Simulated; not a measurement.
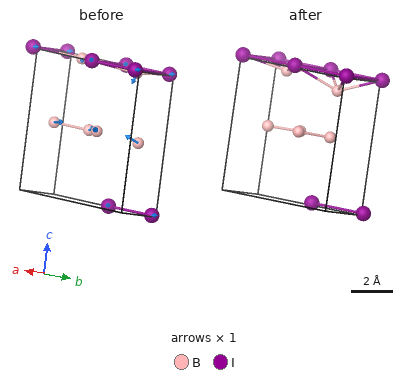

The structure of crystalline B3I (built on the TiAl3 (D0_22)_139 type) (coarse preliminary run) before (left) and after (right) a relaxation, at one scale. The blue arrows give the displacements (the part carried along by the change of the cell is left out), at their true length.

A ball-and-stick model of the cell of the calculation, seen from a free direction.

Computed with an electronic-structure code, DFT PBE, scalar-relativistic, plane waves, PAW. Settings: plane-wave cutoff 420 eV; k-point mesh 8 × 4 × 8; occupations gaussian; smearing width 0.1 eV; no spin polarisation; cell and atoms relaxed; force threshold 0.015 eV/Å; at most 120 steps.

Summarise the run.

The run was cut off at its time limit before the relaxation converged, so the last structure is only a point on the way. The largest move relative to the cell is that of a B atom, 0.81 Å roughly along [3 −1 1]. By element the largest moves are B 0.81 Å, I 0.32 Å. The volume changes by −6.5 %, with a 3.134 → 3.125 Å (−0.3 %), b 6.178 → 6.125 Å (−0.9 %), c 7.331 → 6.942 Å (−5.3 %), α 102.9° → 101.0°, β 102.8° → 103.5°, γ 90.4° → 93.8°. Near-neighbour distances that change, for instance: B–B 2.275 → 3.018 Å, B–I 1.667 → 2.311 Å, I–I 3.617 → 3.063 Å, I–I 2.563 → 3.062 Å. New bonds form: B–B (2.13 → 1.75 Å), B–B (2.22 → 1.80 Å). Bond angles that change, for instance: I–B–I 163.9° → 136.6°, I–B–I 104.9° → 84.3°, I–B–I 154.3° → 134.0°. The space group stays P1 (No. 1). The energy falls by 1308 meV per atom in 5 geometry steps. The largest force component goes from 19 to 2.1 eV/Å. Pressure: 17.11 GPa at the start and 2.03 GPa at the end. The run took 7.1 min on 1 thread of Arm Neoverse V2, with other jobs on the host, peak memory 0.67 GiB.

Limits of the set-up: layers or molecules are held without a dispersion correction, so their spacing is unreliable.
